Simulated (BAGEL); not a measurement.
# C5H6 (cyclopentadiene): levels of theory compared

We compute a comparison of 3 runs (B3LYP/6-31G*, PBE0/def2-SVP, RI-MP2/aug-cc-pVDZ) of C5H6 (cyclopentadiene). 

The results are computed with BAGEL 1.2.2.

**1. The molecule**

C5H6: 11 atoms, total charge 0, spin state singlet. SMILES: `C1=CCC=C1`. Geometry: relaxed at PBE0-D4/def2-TZVP.

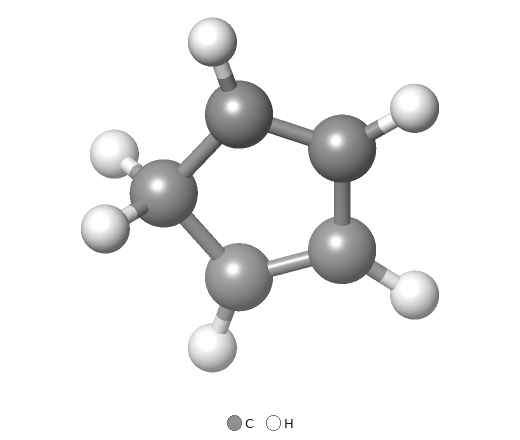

The structure, seen from a chosen angle (carbon grey, hydrogen white).

**2. Energy and forces at B3LYP/6-31G(d) (density fitting with qzvpp-jkfit, spherical functions) (run 1)**

Contents of input.json:

```json
{ "bagel": [

{
  "title": "molecule",
  "basis": "6-31gs.json",
  "df_basis": "qzvpp-jkfit",
  "geometry": [
    { "atom": "C", "xyz": [ -2.25047484,  0.82316470, -0.47847865 ] },
    { "atom": "C", "xyz": [ -1.37572062,  0.02910178,  1.76576009 ] },
    { "atom": "C", "xyz": [  1.31524938, -0.76496114,  1.47738788 ] },
    { "atom": "C", "xyz": [  1.84418373, -0.30613563, -1.25477815 ] },
    { "atom": "C", "xyz": [ -0.24453056,  0.61491688, -2.35988998 ] },
    { "atom": "H", "xyz": [ -4.13755535,  1.51310371, -0.86152614 ] },
    { "atom": "H", "xyz": [ -2.40996773, -0.04459754,  3.52641792 ] },
    { "atom": "H", "xyz": [  1.59776344, -2.75314199,  1.99933024 ] },
    { "atom": "H", "xyz": [  2.58155486,  0.32711159,  2.70608781 ] },
    { "atom": "H", "xyz": [  3.64263608, -0.67501017, -2.15164217 ] },
    { "atom": "H", "xyz": [ -0.43955030,  1.12911136, -4.33011844 ] }
  ]
},
{
  "title": "force",
  "method": [
    { "title": "ks", "xc_func": "b3lyp" }
  ]
}

]}
```

The basis set 6-31G* is read from a file made from the Basis Set Exchange's data (not shown).

The run is started by

```
$ BAGEL_NUM_THREADS=1 BAGEL input.json > input.out
```

Log:

```text
* using 1 threads per process

  ===============================================================
  ===============================================================

  *** Geometry ***

  { "atom" : "C", "xyz" : [     -2.250475,      0.823165,     -0.478479 ] },
  { "atom" : "C", "xyz" : [     -1.375721,      0.029102,      1.765760 ] },
  { "atom" : "C", "xyz" : [      1.315249,     -0.764961,      1.477388 ] },
[... 7 lines of this table left out ...]
  { "atom" : "H", "xyz" : [     -0.439550,      1.129111,     -4.330118 ] },

[... 14 lines left out ...]
    * Removing 22807 points whose weight is below 1.00e-10
[... 13 lines left out ...]
    * SCF iteration converged.
[... 1 line left out ...]
    * Permanent dipole moment:
[... 50 lines left out ...]
    * METHOD: FORCE                               11.74

  ===============================================================
```

It took 12 s on 1 thread of Arm Neoverse V2, shared host; peak memory 1.3 GiB.

**3. The energy at PBE0/def2-SVP (density fitting with qzvpp-jkfit) (run 2)**

Contents of job.json:

```json
{ "bagel" : [

{
  "title" : "molecule",
  "basis" : "svp",
  "df_basis" : "qzvpp-jkfit",
  "angstrom" : true,
  "geometry" : [
    { "atom" : "C", "xyz" : [      -1.190900,       0.435600,      -0.253200 ] },
    { "atom" : "C", "xyz" : [      -0.728000,       0.015400,       0.934400 ] },
    { "atom" : "C", "xyz" : [       0.696000,      -0.404800,       0.781800 ] },
    { "atom" : "C", "xyz" : [       0.975900,      -0.162000,      -0.664000 ] },
    { "atom" : "C", "xyz" : [      -0.129400,       0.325400,      -1.248800 ] },
    { "atom" : "H", "xyz" : [      -2.189500,       0.800700,      -0.455900 ] },
    { "atom" : "H", "xyz" : [      -1.275300,      -0.023600,       1.866100 ] },
    { "atom" : "H", "xyz" : [       0.845500,      -1.456900,       1.058000 ] },
    { "atom" : "H", "xyz" : [       1.366100,       0.173100,       1.432000 ] },
    { "atom" : "H", "xyz" : [       1.927600,      -0.357200,      -1.138600 ] },
    { "atom" : "H", "xyz" : [      -0.232600,       0.597500,      -2.291400 ] }
  ]
},

{ "title" : "ks", "xc_func" : "pbe0" },

{ "title" : "print", "file" : "orbitals.molden", "orbitals" : true }

]}
```

The run is started by

```
$ BAGEL_NUM_THREADS=1 BAGEL job.json > job.out
```

Log:

```text
* using 1 threads per process

  ===============================================================
  ===============================================================

  *** Geometry ***

  { "atom" : "C", "xyz" : [     -2.250475,      0.823165,     -0.478479 ] },
  { "atom" : "C", "xyz" : [     -1.375721,      0.029102,      1.765760 ] },
  { "atom" : "C", "xyz" : [      1.315249,     -0.764961,      1.477388 ] },
[... 7 lines of this table left out ...]
  { "atom" : "H", "xyz" : [     -0.439550,      1.129111,     -4.330118 ] },

  Number of auxiliary basis functions:      483

  Since a DF basis is specified, we compute 2- and 3-index integrals:
    o Being stored without compression. Storage requirement is 0.039 GB

  Number of basis functions:      100
  Number of electrons      :       36

    * METHOD: MOLECULE                             0.22

  *** Kohn-Sham DFT ***

    * Removing 22807 points whose weight is below 1.00e-10
    * Grid points: 141159

  === Nuclear Repulsion ===
   157.4139123240

       - DIIS with orbital gradients will be used.

  === KS iteration (pbe0 / svp) ===
      0       -159.92393666          0.15124632           0.38
      1       -162.49618636          0.12005127           0.36
      2       -168.47315654          0.15799888           0.36
[... 15 lines of this table left out ...]
     18       -193.72727278          0.00000001           0.36
    * SCF iteration converged.

    * Permanent dipole moment:
           (   -0.132546,     0.077004,    -0.149868) a.u.

    * METHOD: KS                                   7.67

    * METHOD: PRINT                                0.02

  ===============================================================
```

It took 8.1 s on 1 thread of Arm Neoverse V2, shared host; peak memory 0.62 GiB.

**4. A single-point energy at RI-MP2/aug-cc-pVDZ (density fitting with qzvpp-jkfit) (run 3)**

Contents of job.json:

```json
{ "bagel": [

{
  "title": "molecule",
  "basis": "aug-cc-pvdz.json",
  "df_basis": "qzvpp-jkfit",
  "geometry": [
    { "atom": "C", "xyz": [    -2.25047484,     0.82316470,    -0.47847865 ] },
    { "atom": "C", "xyz": [    -1.37572062,     0.02910178,     1.76576009 ] },
    { "atom": "C", "xyz": [     1.31524938,    -0.76496114,     1.47738788 ] },
    { "atom": "C", "xyz": [     1.84418373,    -0.30613563,    -1.25477815 ] },
    { "atom": "C", "xyz": [    -0.24453056,     0.61491688,    -2.35988998 ] },
    { "atom": "H", "xyz": [    -4.13755535,     1.51310371,    -0.86152614 ] },
    { "atom": "H", "xyz": [    -2.40996773,    -0.04459754,     3.52641792 ] },
    { "atom": "H", "xyz": [     1.59776344,    -2.75314199,     1.99933024 ] },
    { "atom": "H", "xyz": [     2.58155486,     0.32711159,     2.70608781 ] },
    { "atom": "H", "xyz": [     3.64263608,    -0.67501017,    -2.15164217 ] },
    { "atom": "H", "xyz": [    -0.43955030,     1.12911136,    -4.33011844 ] }
  ]
},

{
  "title": "hf"
},

{
  "title": "mp2",
  "ncore": 5
}

]}
```

The basis set aug-cc-pVDZ is read from a file made from the Basis Set Exchange's data (not shown).

The run is started by

```
$ BAGEL_NUM_THREADS=1 BAGEL job.json > job.out
```

Log:

```text
* using 1 threads per process

  ===============================================================
  ===============================================================

  *** Geometry ***

  { "atom" : "C", "xyz" : [     -2.250475,      0.823165,     -0.478479 ] },
  { "atom" : "C", "xyz" : [     -1.375721,      0.029102,      1.765760 ] },
  { "atom" : "C", "xyz" : [      1.315249,     -0.764961,      1.477388 ] },
[... 7 lines of this table left out ...]
  { "atom" : "H", "xyz" : [     -0.439550,      1.129111,     -4.330118 ] },

[... 23 lines left out ...]
    * SCF iteration converged.
[... 1 line left out ...]
    * Permanent dipole moment:
[... 2 lines left out ...]
    * METHOD: HF                                   1.85

  *** RHF ***

  === Nuclear Repulsion ===
   157.4139124282

      * DIIS with orbital gradients will be used.

  === RHF iteration (aug-cc-pvdz.json) ===
      0       -192.81458715          0.00000000           0.11
    * SCF iteration converged.

    * Permanent dipole moment:
           (   -0.097141,     0.056611,    -0.109866) a.u.

  === DF-MP2 calculation ===

    * freezing 5 orbitals
    * 3-index integral transformation done
    * assembly done

      MP2 correlation energy:   -0.6848283365      0.13

      MP2 total energy:       -193.4994154870

    * METHOD: MP2                                  0.39

  ===============================================================
```

It took 2.7 s on 1 thread of Arm Neoverse V2, shared host; peak memory 0.24 GiB.

**5. All runs side by side**

| run | level | gradient kind | task | frozen core orbitals | energy (Eh) | dipole moment (D) | wall time |
| --- | --- | --- | --- | --- | --- | --- | --- |
| 1 | B3LYP/6-31G* (density fitting with qzvpp-jkfit, spherical functions) | analytic | gradient | – | -194.096739 | 0.45 | 12 s |
| 2 | PBE0/def2-SVP (density fitting with qzvpp-jkfit) | – | energy | – | -193.727273 | 0.54 | 8.1 s |
| 3 | RI-MP2/aug-cc-pVDZ (density fitting with qzvpp-jkfit) | – | energy | 5 | -193.499415 | – | 2.7 s |

**6. Results**

| quantity | value |
| --- | --- |
| run 3: total energy | -193.49942 Eh |
| run 3: correlation energy (5 core orbitals frozen) | -684.8 mEh |

What this shows: Totals of different functionals can't be ranked against each other. All runs together took 23 s, the longest 12 s.
